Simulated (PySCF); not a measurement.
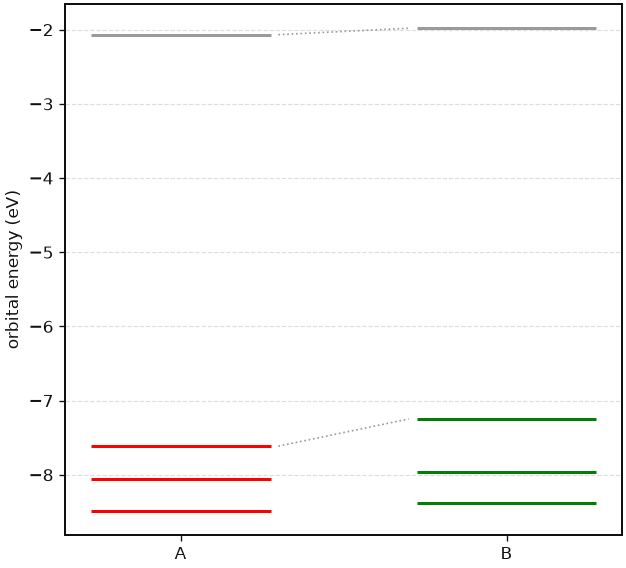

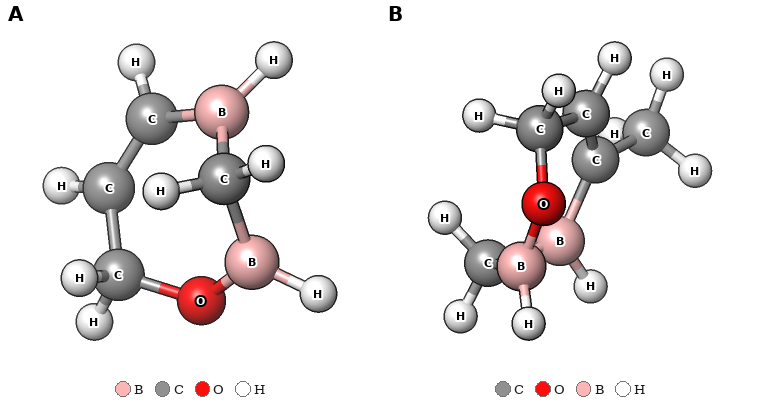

Related molecules: A is C₄H₈B₂O, SMILES B1C=CCOBC1; B is C₅H₁₀B₂O, SMILES CC1=CCOBCB1. Frontier orbital energies, B3LYP/def2-SVPD, PySCF 2.14.0, at a GFN2-xTB geometry (no frequency check); drawn are at most three filled levels and, in grey, the LUMO with any level within 0.03 eV of it; dotted lines join the HOMOs and the LUMOs.

What does the change do to the frontier levels?

From A to B the HOMO rises by 0.37 eV and the LUMO rises by 0.09 eV, so the separation goes from 5.55 to 5.27 eV.

Limits of at least one run: one conformer of a flexible molecule; the tight-binding geometry is rougher than a DFT one and adds to the error.

Cost: of two timed runs behind this (TDDFT B3LYP/def2-SVPD; inputs of 15 to 18 atoms), the shorter needed 63 s of wall time and the longer 1.7 min, on one thread of Arm Neoverse N1. The hosts were shared with other jobs, which can slow a run.
